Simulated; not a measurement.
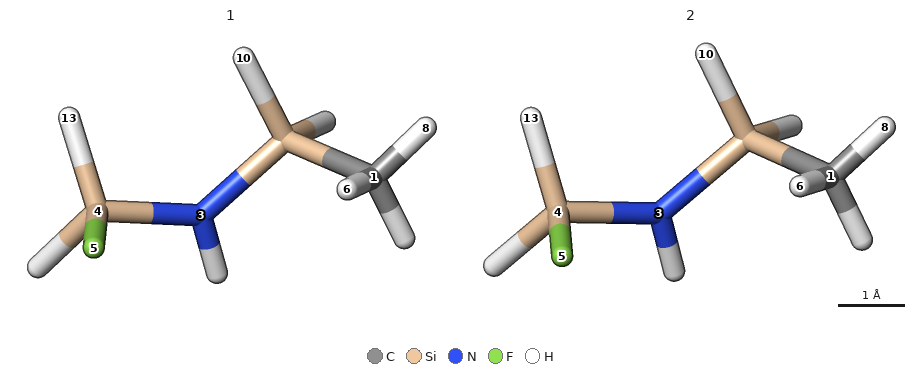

Two geometries of CH$_{8}$FNSi$_{2}$, drawn at one scale. One is the start of a relaxation, the other its converged end. A stick model, seen from a free direction.

Theory: RKS PBE0-D4/def2-TZVP. Set-up: force threshold 0.005 eV/Å; at most 150 steps.

Which one is relaxed?

Answer. Structure 1 is the relaxed one. The start comes from PBE-D4/def2-SVP. The energy falls by 8.45 kJ/mol in 10 geometry steps. Largest force component: 0.95 eV/Å at the start, 0.0039 eV/Å at the end. The largest move after the best rigid fit is that of the F atom, 0.19 Å. Largest moves by element: F 0.19 Å, H 0.16 Å, N 0.10 Å, Si 0.07 Å, C 0.06 Å. Among the contacts that change: F–Si 1.646 → 1.604 Å, N–Si 1.767 → 1.738 Å, N–Si 1.731 → 1.704 Å, C–Si 1.885 → 1.864 Å. The run took roughly 2.9 core-minutes on a shared host.

Hardware used: 4 threads of Arm Neoverse V1. The machine was shared, and the program was a development build.
